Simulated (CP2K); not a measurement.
# C2H5NO (N-methylformamide) at r2SCAN/TZV2P-MOLOPT-SCAN-GTH (core potential)

Aim: the energy change on altering one bond length of C2H5NO (N-methylformamide) at r2SCAN/TZV2P-MOLOPT-SCAN-GTH (core potential), from 2 runs. 

The calculation is run with CP2K 2026.2.

### Step 1. The structure to begin with

The species is C2H5NO (9 atoms), meant as a singlet with charge 0. SMILES: `CNC=O`. The shape is that of a PBE0-D4/def2-TZVP optimisation. This is one conformer, not always the lowest.

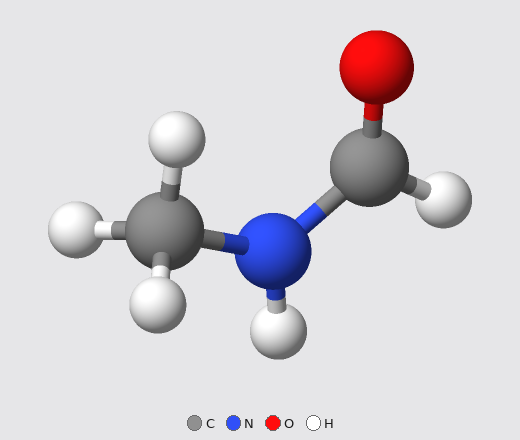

Viewed from a chosen angle; carbon grey, nitrogen blue, oxygen red, hydrogen white.

### Step 2. A single-point energy at r2SCAN/TZV2P-MOLOPT-SCAN-GTH (core potential)

File job.inp:

```
&FORCE_EVAL
 METHOD Quickstep
 &DFT
  BASIS_SET_FILE_NAME BASIS_MOLOPT_UZH
  POTENTIAL_FILE_NAME POTENTIAL_UZH
  # Quickstep
  &QS
   METHOD GPW
   EPS_DEFAULT 1.0E-10
  &END QS
  # real-space grids
  &MGRID
   CUTOFF 550
   REL_CUTOFF 50
   NGRIDS 4
  &END MGRID
  # no periodic images
  &POISSON
   PERIODIC NONE
   POISSON_SOLVER MULTIPOLE
  &END POISSON
  &SCF
   SCF_GUESS ATOMIC
   EPS_SCF 1.0E-06
   MAX_SCF 100
   ADDED_MOS 10
   &DIAGONALIZATION
    ALGORITHM STANDARD
   &END DIAGONALIZATION
   &MIXING
    METHOD DIRECT_P_MIXING
    ALPHA 0.4
   &END MIXING
  &END SCF
  &XC
   &XC_FUNCTIONAL
    &MGGA_X_R2SCAN
    &END MGGA_X_R2SCAN
    &MGGA_C_R2SCAN
    &END MGGA_C_R2SCAN
   &END XC_FUNCTIONAL
  &END XC
  &PRINT
   &MOMENTS
    PERIODIC F
    REFERENCE COM
    MAX_MOMENT 1
   &END MOMENTS
   &MO ON
    ENERGIES T
    OCCUPATION_NUMBERS T
    NDIGITS 6
    &EACH
     QS_SCF 0
    &END EACH
    ADD_LAST NUMERIC
   &END MO
   &HIRSHFELD OFF
   &END HIRSHFELD
  &END PRINT
 &END DFT
 &SUBSYS
  &CELL
   ABC 9.8 9.7 10.6
   PERIODIC NONE
  &END CELL
  &COORD
   UNIT bohr
   C     -0.6047124     1.1260878    -1.6674943
   N     -0.6400502    -0.7643942     0.2915847
   C      1.2421170    -1.0334912     1.9940390
   O      3.1386461     0.2377275     2.0856907
   H     -0.6837029     0.2634278    -3.5421026
   H     -2.1835785     2.4430379    -1.4698290
   H      1.1585911     2.1711063    -1.4889152
   H     -2.1225404    -1.9443392     0.4229207
   H      0.8626600    -2.5864681     3.3416027
  &END COORD
  &TOPOLOGY
   &CENTER_COORDINATES
   &END CENTER_COORDINATES
  &END TOPOLOGY
  &KIND C
   BASIS_SET TZV2P-MOLOPT-SCAN-GTH-q4
   POTENTIAL GTH-SCAN-q4
  &END KIND
  &KIND N
   BASIS_SET TZV2P-MOLOPT-SCAN-GTH-q5
   POTENTIAL GTH-SCAN-q5
  &END KIND
  &KIND O
   BASIS_SET TZV2P-MOLOPT-SCAN-GTH-q6
   POTENTIAL GTH-SCAN-q6
  &END KIND
  &KIND H
   BASIS_SET TZV2P-MOLOPT-SCAN-GTH-q1
   POTENTIAL GTH-SCAN-q1
  &END KIND
 &END SUBSYS
&END FORCE_EVAL

&GLOBAL
 PROJECT_NAME job
 RUN_TYPE ENERGY
 PRINT_LEVEL MEDIUM
&END GLOBAL
```

Command:

```bash
$ OMP_NUM_THREADS=1 cp2k.psmp -i job.inp -o job.out
```

Output:

```text
CP2K| version string:                                       CP2K version 2026.2
[...]
 GLOBAL| Method name                                                        CP2K
[...]
 GLOBAL| Run type                                                         ENERGY
[...]
 DFT| Spin restricted Kohn-Sham (RKS) calculation                            RKS
 DFT| Multiplicity                                                             1
[...]
 DFT| Charge                                                                   0
[...]
 FUNCTIONAL| MGGA_X_R2SCAN:
[...]
 FUNCTIONAL| MGGA_C_R2SCAN:
[...]
 QS| Method:                                                                 GPW
[...]
 QS| Density cutoff [a.u.]:                                                275.0
[...]
 QS| Relative density cutoff [a.u.]:                                        25.0
[...]
                             - Atoms:                                          9
[...]
                             - Spherical basis functions:                    186
[...]
 Number of electrons:                                                         24
[...]
     1 P_Mix/Diag. 0.40E+00    2.5     1.08955871       -39.9357849087 -3.99E+01
[...]
    14 DIIS/Diag.  0.18E-05    3.1     0.00000097       -40.2793371013  5.03E-11
  *** SCF run converged in    14 steps ***
[...]
  Overlap energy of the core charge distribution:               0.00000140627683
  Self energy of the core charge distribution:               -100.99737778582744
  Core Hamiltonian energy:                                     30.15196076444095
  Hartree energy:                                              41.88953773516202
  Exchange-correlation energy:                                -11.32345922136568
  Total energy:                                               -40.27933710131330
[...]
                     Mulliken Population Analysis
 #  Atom  Element  Kind  Atomic population                           Net charge
       1     C        1          3.911702                              0.088298
       2     N        2          5.161640                             -0.161640
       3     C        1          3.739361                              0.260639
       4     O        3          6.445873                             -0.445873
       5     H        4          0.967837                              0.032163
       6     H        4          0.967844                              0.032156
       7     H        4          0.955922                              0.044078
       8     H        4          0.895798                              0.104202
       9     H        4          0.954023                              0.045977
 # Total charge                             24.000000                 -0.000000
[...]
  Dipole moment [Debye]
    X= -0.3512382E+01 Y= -0.1196922E+01 Z= -0.1376096E+01  Total=      3.9576627
 ENERGY| Total FORCE_EVAL ( QS ) energy [hartree]            -40.279337101313303
[...]
```

Run time: 46 s. Hardware: 1 thread of Arm Neoverse V1, shared host; peak memory 1.3 GiB.

### Step 3. The distorted shape, same level

File gas.inp:

```
&GLOBAL
  PROJECT gas
  RUN_TYPE ENERGY
  PRINT_LEVEL MEDIUM
&END GLOBAL

&FORCE_EVAL
  METHOD QUICKSTEP
  &DFT
    BASIS_SET_FILE_NAME BASIS_MOLOPT_UZH
    POTENTIAL_FILE_NAME POTENTIAL_UZH
    CHARGE 0
    MULTIPLICITY 1
    ! Quickstep
    &QS
      METHOD GPW
      EPS_DEFAULT 1.0E-10
    &END QS
    ! plane-wave cutoff in Ry
    &MGRID
      CUTOFF 550
      REL_CUTOFF 50
      NGRIDS 4
    &END MGRID
    ! isolated system
    &POISSON
      PERIODIC NONE
      POISSON_SOLVER MULTIPOLE
    &END POISSON
    ! self-consistent field
    &SCF
      SCF_GUESS ATOMIC
      EPS_SCF 1.0E-06
      MAX_SCF 150
      ADDED_MOS 3
      &DIAGONALIZATION
        ALGORITHM STANDARD
      &END DIAGONALIZATION
      &MIXING
        METHOD BROYDEN_MIXING
        ALPHA 0.3
        NBUFFER 8
      &END MIXING
    &END SCF
    ! exchange and correlation
    &XC
      &XC_FUNCTIONAL
        &MGGA_X_R2SCAN
        &END MGGA_X_R2SCAN
        &MGGA_C_R2SCAN
        &END MGGA_C_R2SCAN
      &END XC_FUNCTIONAL
    &END XC
    &PRINT
      &MOMENTS
        PERIODIC F
        REFERENCE COM
        MAX_MOMENT 1
      &END MOMENTS
      &MO ON
        ENERGIES T
        OCCUPATION_NUMBERS T
        NDIGITS 6
        &EACH
          QS_SCF 0
        &END EACH
        ADD_LAST NUMERIC
      &END MO
      &HIRSHFELD OFF
      &END HIRSHFELD
    &END PRINT
  &END DFT
  &SUBSYS
    ! box in angstrom
    &CELL
      ABC [angstrom] 10.6 9.8 11.4
      PERIODIC NONE
    &END CELL
    &COORD
      C     -1.116768     0.709815    -1.603091
      N     -1.135468    -0.290585    -0.566391
      C      0.657300    -0.546900     1.055200
      O      1.660900     0.125800     1.103700
      H     -1.158568     0.253315    -2.595091
      H     -1.952268     1.406715    -1.498491
      H     -0.183668     1.262815    -1.508591
      H     -1.919968    -0.914985    -0.496891
      H      0.456500    -1.368700     1.768300
    &END COORD
    &TOPOLOGY
      &CENTER_COORDINATES
      &END CENTER_COORDINATES
    &END TOPOLOGY
    &KIND C
      BASIS_SET TZV2P-MOLOPT-SCAN-GTH-q4
      POTENTIAL GTH-SCAN-q4
    &END KIND
    &KIND N
      BASIS_SET TZV2P-MOLOPT-SCAN-GTH-q5
      POTENTIAL GTH-SCAN-q5
    &END KIND
    &KIND O
      BASIS_SET TZV2P-MOLOPT-SCAN-GTH-q6
      POTENTIAL GTH-SCAN-q6
    &END KIND
    &KIND H
      BASIS_SET TZV2P-MOLOPT-SCAN-GTH-q1
      POTENTIAL GTH-SCAN-q1
    &END KIND
  &END SUBSYS
&END FORCE_EVAL
```

Command:

```bash
$ OMP_NUM_THREADS=1 cp2k.psmp -i gas.inp -o gas.out
```

Output, shortened:

```text
CP2K| version string:                                       CP2K version 2026.2
[...]
 GLOBAL| Method name                                                        CP2K
[...]
 GLOBAL| Run type                                                         ENERGY
[...]
 DFT| Spin restricted Kohn-Sham (RKS) calculation                            RKS
 DFT| Multiplicity                                                             1
[...]
 DFT| Charge                                                                   0
[...]
 FUNCTIONAL| MGGA_X_R2SCAN:
[...]
 FUNCTIONAL| MGGA_C_R2SCAN:
[...]
 QS| Method:                                                                 GPW
[...]
 QS| Density cutoff [a.u.]:                                                275.0
[...]
 QS| Relative density cutoff [a.u.]:                                        25.0
[...]
                             - Atoms:                                          9
[...]
                             - Spherical basis functions:                    186
[...]
 Number of electrons:                                                         24
[...]
     1 NoMix/Diag. 0.30E+00    2.7     1.03354444       -39.6100202208 -3.96E+01
[...]
    29 Broy./Diag. 0.30E+00    3.8     0.00000036       -40.1079571624 -4.37E-07
  *** SCF run converged in    29 steps ***
[...]
  Overlap energy of the core charge distribution:               0.00000135559885
  Self energy of the core charge distribution:               -100.99737778582744
  Core Hamiltonian energy:                                     29.40007309235466
  Hartree energy:                                              42.52067485611630
  Exchange-correlation energy:                                -11.03132868061435
  Total energy:                                               -40.10795716237197
[...]
                     Mulliken Population Analysis
 #  Atom  Element  Kind  Atomic population                           Net charge
       1     C        1          3.848527                              0.151473
       2     N        2          5.578544                             -0.578544
       3     C        1          3.666756                              0.333244
       4     O        3          6.213707                             -0.213707
[...]
  Dipole moment [Debye]
    X= -0.2972621E+00 Y= -0.1363015E+01 Z=  0.1203389E+01  Total=      1.8423681
 ENERGY| Total FORCE_EVAL ( QS ) energy [hartree]            -40.107957162371974
[...]
```

It took 1.8 min on 1 thread of Arm Neoverse V1, shared host; peak memory 2.5 GiB.

### Step 4. Results

Level: r2SCAN/TZV2P-MOLOPT-SCAN-GTH (core potential).

| quantity | value |
| --- | --- |
| first shape: total energy | -40.27934 Eh |
| first shape: dipole moment | 3.96 D |
| first shape: HOMO energy | -6.16 eV |
| first shape: LUMO energy | -0.16 eV |
| first shape: HOMO–LUMO gap | 6.00 eV |
| distorted shape: total energy | -40.10796 Eh |
| distorted shape: dipole moment | 1.84 D |
| distorted shape: HOMO energy | -4.42 eV |
| distorted shape: LUMO energy | -3.63 eV |
| distorted shape: HOMO–LUMO gap | 0.79 eV |
| energy change with the N2–C3 bond stretched from 1.351 to 2.431 Å | 4.663 eV |

What this shows: One bond (distorted shape) is far stretched, which a spin-restricted single reference describes badly; a broken-symmetry solution may lie lower. With the N2–C3 bond stretched from 1.351 to 2.431 Å the energy rises by 4.66 eV (108 kcal/mol). The first shape isn't relaxed at this level, so the change isn't measured from a minimum. A restricted reference can't describe the breaking bond well at this length.
